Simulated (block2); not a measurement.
**DMRG/STO-6G run of SiH2Cl− (SMILES [SiH2-]Cl)**

What is the vertical singlet–triplet gap of SiH2Cl− at DMRG/STO-6G? Input form: a Python script.

The calculation is run with block2 0.5.4.

3 further runs of the same task are left out: 3 set aside as unsound or not needed.

### 1 The system as given

The species is SiH2Cl− (4 atoms), meant as a singlet with charge -1. SMILES: `[SiH2-]Cl`. The shape is that of a GFN2-xTB optimisation.

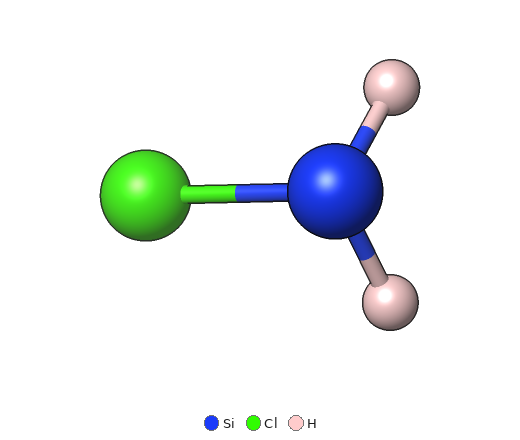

Viewed from a chosen angle; silicon blue, chlorine green, hydrogen pink.

### 2 A single-point energy at DMRG/STO-6G

File dmrg.py:

```python
import numpy as np
from pyscf import cc, dft, gto, mcscf, mp, scf
from pyblock2._pyscf.ao2mo import integrals as itg
from pyblock2.driver.core import DMRGDriver, SymmetryTypes

geom = """
Si    -0.487890     0.431230     0.253920
Cl     1.672110    -0.122480     0.774530
H     -0.971070    -0.977580     0.165380
H     -0.213160     0.668840    -1.193830
"""
mol = gto.M(
    atom=geom,
    basis="sto-6g",
    charge=-1,
    verbose=4,
)
print("basis functions               : %d" % (mol.nao))
mf = scf.RHF(mol)
mf.conv_tol = 1e-10
mf.max_cycle = 200
mf.kernel()
if not mf.converged:
    mf = mf.newton().run(mf.mo_coeff, mf.mo_occ)
print(f"reference energy              : {mf.e_tot:.10f}")
ref = mf
pt = mp.MP2(ref, frozen=10).run()
mycc = cc.CCSD(ref, frozen=10)
mycc.max_cycle = 150
mycc.kernel()
print(f"MP2 total energy              : {pt.e_tot:.10f}")
if mycc.converged:
    print("E(CCSD)                       : %.10f" % (mycc.e_tot))
    print(f"CCSD(T) total energy          : {mycc.e_tot + mycc.ccsd_t():.10f}")
    print("T1                            : %.4f" % (mycc.get_t1_diagnostic()))
ks = dft.RKS(mol, xc="wb97x").set(conv_tol=1e-9, verbose=3).run()
if ks.converged:
    print("E(wB97X)                      : %.8f" % (ks.e_tot))
ks = dft.RKS(mol, xc="m06l").set(conv_tol=1e-9, verbose=3).run()
if ks.converged:
    print(f"E(M06-L)                      : {ks.e_tot:.8f}")
ks = dft.RKS(mol, xc="camb3lyp").set(conv_tol=1e-9, verbose=3).run()
if ks.converged:
    print(f"E(CAM-B3LYP)                  : {ks.e_tot:.8f}")
ks = dft.RKS(mol, xc="r2scan").set(conv_tol=1e-9, verbose=3).run()
if ks.converged:
    print("E(r2SCAN)                     : %.8f" % (ks.e_tot))
occ_no, mo = mcscf.addons.make_natural_orbitals(mp.MP2(mf, frozen=10).run())
mf.mo_coeff = mo
ncas, n_elec, spin, ecore, h1e, g2e, orb_sym = itg.get_rhf_integrals(mf, ncore=10, ncas=10, pg_symm=False, g2e_symm=1)
drv = DMRGDriver(scratch="./tmp", symm_type=SymmetryTypes.SU2, stack_mem=1500 << 20, n_threads=1)
idx = drv.orbital_reordering(h1e, g2e, method="fiedler")
print("orbital order:", idx.tolist())
h1e = h1e[np.ix_(idx, idx)]
g2e = g2e[np.ix_(idx, idx, idx, idx)]
orb_sym = np.array(orb_sym)[idx]
drv.initialize_system(n_sites=ncas, n_elec=n_elec, spin=spin, orb_sym=orb_sym)
mpo = drv.get_qc_mpo(h1e=h1e, g2e=g2e, ecore=ecore, iprint=1)
occs = np.array([1.7] * 7 + [0.3] * 3)[idx]
mps = drv.get_random_mps(tag="GS", bond_dim=50, nroots=1, occs=occs)
bond_dims = [50] * 3 + [100] * 4
noises = [0.0001] * 3 + [1e-05] * 4 + [0]
thrds = [1e-09] * 7
e = drv.dmrg(mpo, mps, n_sweeps=13, tol=1e-07, bond_dims=bond_dims, noises=noises, thrds=thrds, iprint=2)
ms, dws, es = drv.get_dmrg_results()
print("DW                            : %.3e" % (dws[-1]))
print("final energy                  : %.10f" % (e))
dm1 = drv.get_1pdm(mps)
print("occupation numbers            :", np.round(np.linalg.eigvalsh(dm1)[::-1], 5).tolist())
print(f"max block entropy             : {max(drv.get_bipartite_entanglement(mps)):.4f}")
ci = mcscf.CASCI(mf, 10, (7, 7))
ci.fix_spin_(ss=0)
ci.fcisolver.conv_tol = 1e-10
ci.fcisolver.max_cycle = 200
ci.kernel()
print(f"exact diagonalisation         : {ci.e_tot:.10f}")
```

Started as:

```
$ python dmrg.py
```

The log of the run:

```text
[INPUT] verbose = 4
[INPUT] num. atoms = 4
[INPUT] num. electrons = 34
[INPUT] charge = -1
[INPUT] spin (= nelec alpha-beta = 2S) = 0
[INPUT] symmetry False subgroup None
[INPUT] Mole.unit = angstrom
[INPUT] Symbol           X                Y                Z      unit          X                Y                Z       unit  Magmom
[INPUT]  1 Si    -0.487890000000   0.431230000000   0.253920000000 AA   -0.921978478914   0.814906596696   0.479839257550 Bohr   0.0
[INPUT]  2 Cl     1.672110000000  -0.122480000000   0.774530000000 AA    3.159829950146  -0.231453655737   1.463649575259 Bohr   0.0
[INPUT]  3 H     -0.971070000000  -0.977580000000   0.165380000000 AA   -1.835056347781  -1.847358464852   0.312522906481 Bohr   0.0
[INPUT]  4 H     -0.213160000000   0.668840000000  -1.193830000000 AA   -0.402814020712   1.263924421154  -2.256011739290 Bohr   0.0

nuclear repulsion = 71.4973053981813
number of shells = 12
number of NR pGTOs = 120
number of NR cGTOs = 20
basis = sto-6g
ecp = {}
CPU time:         0.39
basis functions               : 20

[... 87 lines left out ...]
converged SCF energy = -748.165058355112
[... 81 lines left out ...]
 --> Site =    5-   6 .. Mmps =   50 Ndav =   8 E =   -746.9808268891 Error = 1.18e-09 FLOPS = 3.45e+09 Tdav = 0.00 T = 0.03
[... 19 lines left out ...]
 <-- Site =    1-   2 .. Mmps =   50 Ndav =   9 E =   -746.9860390147 Error = 2.60e-11 FLOPS = 2.27e+09 Tdav = 0.00 T = 0.01
[... 28 lines left out ...]
 <-- Site =    8-   9 .. Mmps =    3 Ndav =   1 E =   -746.9860791878 Error = 0.00e+00 FLOPS = 6.42e+08 Tdav = 0.00 T = 0.00
[... 19 lines left out ...]
 --> Site =    2-   3 .. Mmps =   35 Ndav =   1 E =   -746.9860808801 Error = 0.00e+00 FLOPS = 2.67e+09 Tdav = 0.00 T = 0.02
[... 19 lines left out ...]
 <-- Site =    4-   5 .. Mmps =  100 Ndav =   2 E =   -746.9860809013 Error = 3.27e-10 FLOPS = 6.03e+09 Tdav = 0.01 T = 0.10
[... 19 lines left out ...]
 --> Site =    6-   7 .. Mmps =  100 Ndav =   1 E =   -746.9860808981 Error = 1.14e-13 FLOPS = 1.61e+09 Tdav = 0.00 T = 0.03
[... 14 lines left out ...]
 <-- Site =    5-   6 .. Mmps =   59 Ndav =   1 E =   -746.9860808981 Error = 2.09e-24 FLOPS = 2.95e+09 Tdav = 0.00 T = 0.10
 <-- Site =    4-   5 .. Mmps =  100 Ndav =   2 E =   -746.9860809012 Error = 1.25e-12 FLOPS = 5.77e+09 Tdav = 0.01 T = 0.08
 <-- Site =    3-   4 .. Mmps =   88 Ndav =   1 E =   -746.9860809012 Error = 1.90e-20 FLOPS = 4.53e+09 Tdav = 0.00 T = 0.03
 <-- Site =    2-   3 .. Mmps =   50 Ndav =   1 E =   -746.9860809012 Error = 4.33e-20 FLOPS = 2.30e+09 Tdav = 0.00 T = 0.02
 <-- Site =    1-   2 .. Mmps =   18 Ndav =   1 E =   -746.9860809012 Error = 9.41e-21 FLOPS = 9.79e+08 Tdav = 0.00 T = 0.01
 <-- Site =    0-   1 .. Mmps =    7 Ndav =   1 E =   -746.9860809012 Error = 3.05e-21 FLOPS = 1.03e+08 Tdav = 0.00 T = 0.00
[... 8 lines left out ...]
DW                            : 1.247e-12
final energy                  : -746.9860809012
occupation numbers            : [1.99993, 1.99981, 1.9997, 1.99172, 1.98299, 1.9733, 1.96913, 0.03094, 0.02992, 0.02256]
max block entropy             : 0.1639

******** <class 'pyscf.mcscf.casci.CASCI'> ********
CAS (7e+7e, 10o), ncore = 10, nvir = 0
natorb = False
canonicalization = True
sorting_mo_energy = False
max_memory 1800 MB (current use 322 MB)
******** <class 'pyscf.fci.addons.SpinPenaltyFCISolver'> ********
max. cycles = 200
conv_tol = 1e-10
davidson only = True
linear dependence = 1e-12
level shift = 0.001
max iter space = 12
max_memory 1800 MB
nroots = 1
pspace_size = 400
spin = None
Density matrix diagonal elements [1.99991717 1.99979881 1.99968801 1.991405   1.98269108 1.97316427
 1.96909755 0.03108612 0.03021923 0.02293277]
CASCI converged
CASCI E = -746.986080901378  E(CI) = -31.4205077102719  S^2 = 0.0000000
exact diagonalisation         : -746.9860809014
```

Wall time 11 s (1 thread of Intel Xeon 6975P-C (Granite Rapids), shared host); peak memory 0.29 GiB.

### 3 The triplet: a single-point energy at DMRG/STO-6G

File job.py:

```python
import numpy as np
from pyscf import cc, dft, gto, mcscf, mp, scf
from pyblock2._pyscf.ao2mo import integrals as itg
from pyblock2.driver.core import DMRGDriver, SymmetryTypes
from scipy.stats import linregress

mol = gto.M(atom="""
Si    -0.487890     0.431230     0.253920
Cl     1.672110    -0.122480     0.774530
H     -0.971070    -0.977580     0.165380
H     -0.213160     0.668840    -1.193830
""", basis="sto-6g", charge=-1, spin=2, verbose=3)
print("basis functions         : %d" % (mol.nao))
mf = scf.ROHF(mol)
mf.conv_tol = 1e-10
mf.max_cycle = 200
mf.kernel()
if not mf.converged:
    mf = mf.newton().run(mf.mo_coeff, mf.mo_occ)
print("reference energy        : %.10f" % (mf.e_tot))
# MP2, CCSD and CCSD(T) with the same frozen core
ref = scf.UHF(mol).run(mf.make_rdm1(), conv_tol=1e-10)
pt = mp.MP2(ref, frozen=10).run()
mycc = cc.CCSD(ref, frozen=10)
mycc.max_cycle = 150
mycc.kernel()
print(f"MP2 total energy        : {pt.e_tot:.10f}")
if mycc.converged:
    print("E(CCSD)                 : %.10f" % (mycc.e_tot))
    print("E(CCSD(T))              : %.10f" % (mycc.e_tot + mycc.ccsd_t()))
# a few density functionals on the same geometry and basis
ks = dft.UKS(mol, xc="wb97x").set(conv_tol=1e-9, verbose=3).run(mf.make_rdm1())
if ks.converged:
    print(f"E(wB97X)                : {ks.e_tot:.8f}")
ks = dft.UKS(mol, xc="m06l").set(conv_tol=1e-9, verbose=3).run(mf.make_rdm1())
if ks.converged:
    print(f"E(M06-L)                : {ks.e_tot:.8f}")
ks = dft.UKS(mol, xc="camb3lyp").set(conv_tol=1e-9, verbose=3).run(mf.make_rdm1())
if ks.converged:
    print("E(CAM-B3LYP)            : %.8f" % (ks.e_tot))
ks = dft.UKS(mol, xc="r2scan").set(conv_tol=1e-9, verbose=3).run(mf.make_rdm1())
if ks.converged:
    print("E(r2SCAN)               : %.8f" % (ks.e_tot))
# CCSD natural orbitals
occ_no, mo = mcscf.addons.make_natural_orbitals(cc.CCSD(mf.to_uhf(), frozen=10).run())
mf.mo_coeff = mo
ncas, n_elec, spin, ecore, h1e, g2e, orb_sym = itg.get_rhf_integrals(mf, ncore=10, ncas=10, pg_symm=False, g2e_symm=1)
dmrg = DMRGDriver(scratch="./tmp", symm_type=SymmetryTypes.SU2, stack_mem=1500 << 20, n_threads=1)
# orbital ordering
idx = dmrg.orbital_reordering(h1e, g2e, method="fiedler")
print("orbital order:", idx.tolist())
h1e = h1e[np.ix_(idx, idx)]
g2e = g2e[np.ix_(idx, idx, idx, idx)]
orb_sym = np.array(orb_sym)[idx]
dmrg.initialize_system(n_sites=ncas, n_elec=n_elec, spin=spin, orb_sym=orb_sym)
mpo = dmrg.get_qc_mpo(h1e=h1e, g2e=g2e, ecore=ecore, iprint=1)
occs = np.array([1.9] * 6 + [1.0] * 2 + [0.1] * 2)[idx]
psi = dmrg.get_random_mps(tag="GS", bond_dim=75, nroots=1, occs=occs)
bond_dims = [75] * 4 + [100] * 2
noises = [0.0001] * 4 + [1e-05] * 2 + [0]
thrds = [1e-09] * 6
e = dmrg.dmrg(mpo, psi, n_sweeps=12, tol=1e-07, bond_dims=bond_dims, noises=noises, thrds=thrds, iprint=2)
ms, dws, es = dmrg.get_dmrg_results()
print("discarded weight        : %.3e" % (dws[-1]))
print("total energy            : %.10f" % (e))
dm1 = dmrg.get_1pdm(psi)
print("NOONs                   :", np.round(np.linalg.eigvalsh(dm1)[::-1], 5).tolist())
print("max block entropy       : %.4f" % (max(dmrg.get_bipartite_entanglement(psi))))
csf, coef = dmrg.get_csf_coefficients(psi, cutoff=0.05, iprint=1)
print(f"c0^2                    : {np.max(np.abs(coef)) ** 2:.4f}")
# extrapolation to zero discarded weight
psi = dmrg.adjust_mps(psi, dot=2)[0]
back = [90, 75, 60, 45]
dmrg.dmrg(mpo, psi, n_sweeps=4 * len(back), tol=0, bond_dims=[m for m in back for _ in range(4)], noises=[0] * (4 * len(back)), thrds=[1e-9] * (4 * len(back)), iprint=1)
ms, dws, es = dmrg.get_dmrg_results()
ms, dws, es = ms[3::4], dws[3::4], np.array(es)[3::4, 0]
fit = linregress(dws, es)
print("bond dimensions         :", np.round(ms, 1).tolist())
print("discarded weights       :", np.round(dws, 12).tolist())
print("energies at each M      :", np.round(es, 9).tolist())
print(f"extrapolated energy     : {fit.intercept:.8f}")
print("error estimate          : %.3e" % (abs(fit.intercept - es.min()) / 5))
# FCI check
ci = mcscf.CASCI(mf, 10, (8, 6))
ci.fix_spin_(ss=2)
ci.fcisolver.conv_tol = 1e-10
ci.fcisolver.max_cycle = 200
ci.kernel()
print("E(FCI)                  : %.10f" % (ci.e_tot))
```

Started as:

```
$ python job.py
```

The log of the run:

```text
basis functions         : 20
converged SCF energy = -746.766640817566
reference energy        : -746.7666408176
converged SCF energy = -746.767436856733  <S^2> = 2.0043716  2S+1 = 3.002913
E(UMP2) = -746.791833337273  E_corr = -0.0243964805399075
E(SCS-UMP2) = -746.795952963531  E_corr = -0.0285161067984541
E(UCCSD) = -746.8053975242474  E_corr = -0.03796066751442684
MP2 total energy        : -746.7918333373
E(CCSD)                 : -746.8053975242
UCCSD(T) correction = -0.000238660362748758
E(CCSD(T))              : -746.8056361846
converged SCF energy = -747.986493978636  <S^2> = 2.0015681  2S+1 = 3.0010452
E(wB97X)                : -747.98649398

WARN: HOMO 0.387843268126691 >= LUMO 0.239656076207053

WARN: HOMO 0.409473270411955 >= LUMO 0.254813053090776

WARN: HOMO 0.396648489460562 >= LUMO 0.240880646848119

WARN: HOMO 0.396800034910763 >= LUMO 0.240688086055452

WARN: HOMO 0.396628220668314 >= LUMO 0.240560086461631

WARN: HOMO 0.396653645974928 >= LUMO 0.240562656880799

WARN: HOMO 0.396645779393991 >= LUMO 0.240563491659342

WARN: HOMO 0.396645897640328 >= LUMO 0.24056348502464

WARN: HOMO 0.396645836533143 >= LUMO 0.240563511221975

[... 17 lines left out ...]
WARN: HOMO 0.391028503901629 >= LUMO 0.255394485380391
[... 44 lines left out ...]
 --> Site =    5-   6 .. Mmps =   75 Ndav =   8 E =   -746.7925371457 Error = 3.91e-11 FLOPS = 2.60e+09 Tdav = 0.01 T = 0.07
[... 18 lines left out ...]
 <-- Site =    2-   3 .. Mmps =   75 Ndav =   7 E =   -746.7931747818 Error = 4.33e-08 FLOPS = 3.37e+09 Tdav = 0.01 T = 0.03
[... 18 lines left out ...]
 --> Site =    7-   8 .. Mmps =   60 Ndav =   1 E =   -746.8057391347 Error = 8.89e-21 FLOPS = 8.89e+08 Tdav = 0.00 T = 0.01
[... 18 lines left out ...]
 <-- Site =    0-   1 .. Mmps =   28 Ndav =   1 E =   -746.8057392221 Error = 9.13e-21 FLOPS = 6.14e+08 Tdav = 0.00 T = 0.01
[... 27 lines left out ...]
 <-- Site =    8-   9 .. Mmps =    3 Ndav =   1 E =   -746.8057397402 Error = 0.00e+00 FLOPS = 5.58e+08 Tdav = 0.00 T = 0.00
[... 18 lines left out ...]
 --> Site =    1-   2 .. Mmps =   16 Ndav =   1 E =   -746.8057397459 Error = 0.00e+00 FLOPS = 1.53e+09 Tdav = 0.00 T = 0.01
[... 1 line left out ...]
 --> Site =    3-   4 .. Mmps =  100 Ndav =   2 E =   -746.8057397562 Error = 6.08e-10 FLOPS = 6.44e+09 Tdav = 0.01 T = 0.04
 --> Site =    4-   5 .. Mmps =  100 Ndav =   1 E =   -746.8057397541 Error = 3.98e-18 FLOPS = 5.71e+09 Tdav = 0.01 T = 0.10
 --> Site =    5-   6 .. Mmps =   90 Ndav =   1 E =   -746.8057397541 Error = 3.49e-20 FLOPS = 4.57e+09 Tdav = 0.00 T = 0.07
 --> Site =    6-   7 .. Mmps =   36 Ndav =   1 E =   -746.8057397541 Error = 9.65e-21 FLOPS = 2.15e+09 Tdav = 0.00 T = 0.02
 --> Site =    7-   8 .. Mmps =   10 Ndav =   1 E =   -746.8057397541 Error = 1.72e-20 FLOPS = 5.57e+08 Tdav = 0.00 T = 0.01
 --> Site =    8-   9 .. Mmps =    5 Ndav =   1 E =   -746.8057397541 Error = 3.24e-21 FLOPS = 3.91e+07 Tdav = 0.00 T = 0.00
[... 15 lines left out ...]
Sum of weights of included CSF =    0.978878412066910
[... 35 lines left out ...]
Sweep =    9 | Direction =  forward | Bond dimension =   60 | Noise =  0.00e+00 | Dav threshold =  1.00e-09
Time elapsed =      2.216 | E =    -746.8057396282 | DE = 6.59e-12 | DW = 6.39369e-07

Sweep =   10 | Direction = backward | Bond dimension =   60 | Noise =  0.00e+00 | Dav threshold =  1.00e-09
Time elapsed =      2.440 | E =    -746.8057395626 | DE = 6.57e-08 | DW = 6.13491e-07

Sweep =   11 | Direction =  forward | Bond dimension =   60 | Noise =  0.00e+00 | Dav threshold =  1.00e-09
Time elapsed =      2.598 | E =    -746.8057395626 | DE = -3.61e-11 | DW = 6.13579e-07

Sweep =   12 | Direction = backward | Bond dimension =   45 | Noise =  0.00e+00 | Dav threshold =  1.00e-09
Time elapsed =      2.734 | E =    -746.8057391092 | DE = 4.53e-07 | DW = 2.85483e-06

Sweep =   13 | Direction =  forward | Bond dimension =   45 | Noise =  0.00e+00 | Dav threshold =  1.00e-09
Time elapsed =      2.857 | E =    -746.8057388633 | DE = 2.46e-07 | DW = 2.84073e-06

Sweep =   14 | Direction = backward | Bond dimension =   45 | Noise =  0.00e+00 | Dav threshold =  1.00e-09
Time elapsed =      2.978 | E =    -746.8057386446 | DE = 2.19e-07 | DW = 2.75926e-06

Sweep =   15 | Direction =  forward | Bond dimension =   45 | Noise =  0.00e+00 | Dav threshold =  1.00e-09
Time elapsed =      3.102 | E =    -746.8057386447 | DE = -7.59e-11 | DW = 2.75926e-06

bond dimensions         : [90, 75, 60, 45]
discarded weights       : [4.616e-09, 9.983e-08, 6.13579e-07, 2.759259e-06]
energies at each M      : [-746.805739755, -746.805739735, -746.805739563, -746.805738645]
extrapolated energy     : -746.80573978
error estimate          : 4.874e-09
CASCI E = -746.805739758496  E(CI) = -31.2428302848309  S^2 = 2.0000000
E(FCI)                  : -746.8057397585
```

Run time: 18 s. Hardware: 1 thread of Intel Xeon 6975P-C (Granite Rapids), shared host; peak memory 0.31 GiB.

### 4 Outcome

Level: DMRG/STO-6G, 10 core orbitals frozen.

| quantity | value |
| --- | --- |
| run 1, DMRG/STO-6G: total energy | -746.98608 Eh |
| run 1, DMRG/STO-6G: T1 diagnostic of the CCSD step | 0.006 |
| triplet: total energy | -746.80574 Eh |
| vertical energy of the triplet above the singlet | 4.907 eV |

What this shows: At this shape the triplet lies 4.91 eV (113 kcal/mol) above the singlet. For an anion a state so high probably lies above electron detachment. In a minimal basis such a difference can be off by several eV, whatever the method.
